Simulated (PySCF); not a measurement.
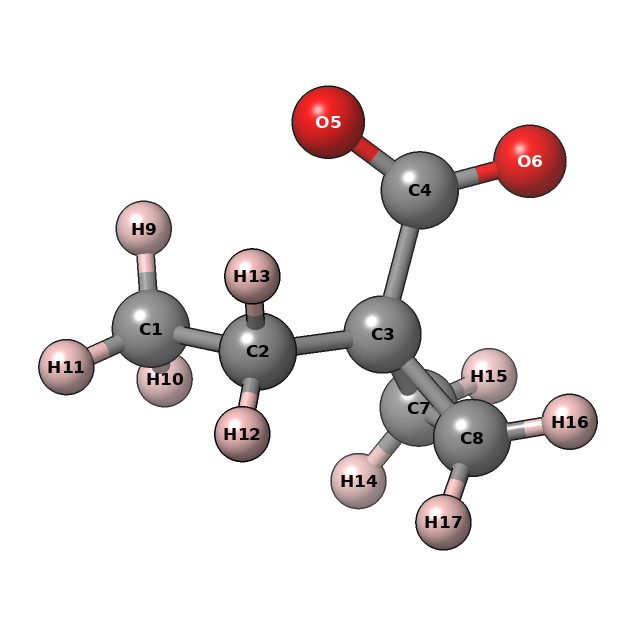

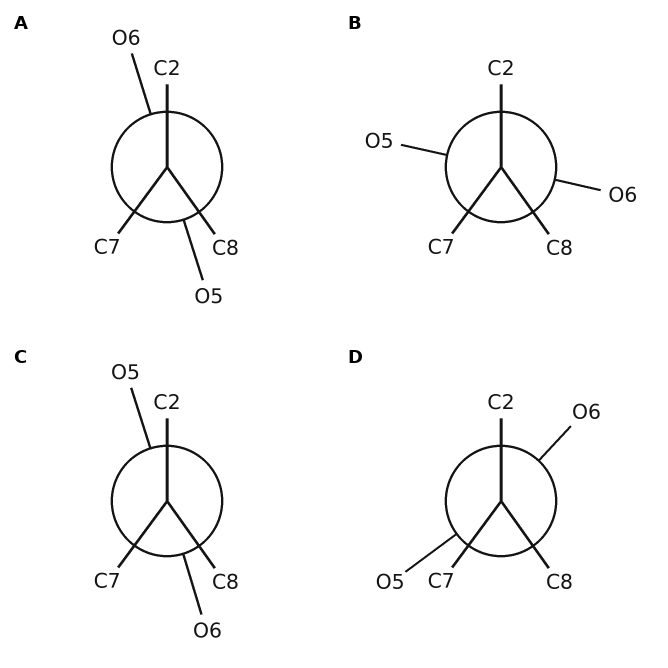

Depth is shown by fading: the farther an atom, the more it takes the colour of the background. Bonds that would overlap in a projection are set slightly apart. The species has charge −1 and is a spin singlet. Geometry: a frame of a GFN2-xTB molecular-dynamics simulation, not a minimum.

Which Newman projection shows the view along C3–C4, with C3 in front?

Answer. C. The torsion angle C2–C3–C4–O5 is −18°, synperiplanar.

Run time: the PBE0/pcSseg-1 NMR shielding run behind this (17 atoms in its input) needed 25 s on one thread of Intel Xeon Platinum 8488C, with a peak memory of 0.84 GiB. The host was shared, so the time is rough.
